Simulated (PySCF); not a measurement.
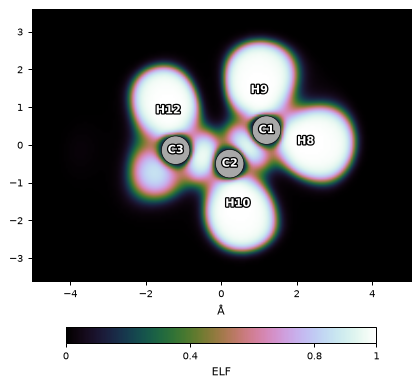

The picture shows: C3H5ClO2S. ELF on the plane of atoms C3, C2 and H10. Grey discs cover the atomic cores.

Geometry: GFN2-xTB.

Theory: B3LYP/def2-SVPD, SCF density, gas phase (PySCF).

```xyz
12

C    -1.7695   -0.6725   -0.2177
C    -0.7066   -0.5637    0.5606
C     0.1165    0.6581    0.6535
S     1.5990    0.3214   -0.3408
O     2.1148   -0.9752   -0.0498
O     2.4873    1.4381   -0.3168
Cl    0.8029    0.2378   -2.2124
H    -2.3205   -1.5931   -0.2940
H    -2.1350    0.1563   -0.8014
H    -0.3453   -1.4079    1.1297
H     0.4986    0.8622    1.6494
H    -0.3409    1.5380    0.2137
```

Q: Interpret the plot.

A: Atoms in the plane: C and H. C–C (1.32 Å): the ELF peaks at about 0.95 between the atoms: a short, multiple covalent bond. C–H (1.08 Å): the ELF climbs to about 1 towards the hydrogen, as it does in any bond to H (an ordinary covalent bond to hydrogen). C–C (1.48 Å): the ELF peaks at about 0.95 between the atoms, as expected for localised, covalent bonding.

Cost: the TDDFT B3LYP/def2-SVPD run behind this (12 atoms in its input) took 33 s on one thread of Arm Neoverse V1, with a peak memory of 0.83 GiB. The host was shared, so the time is rough.
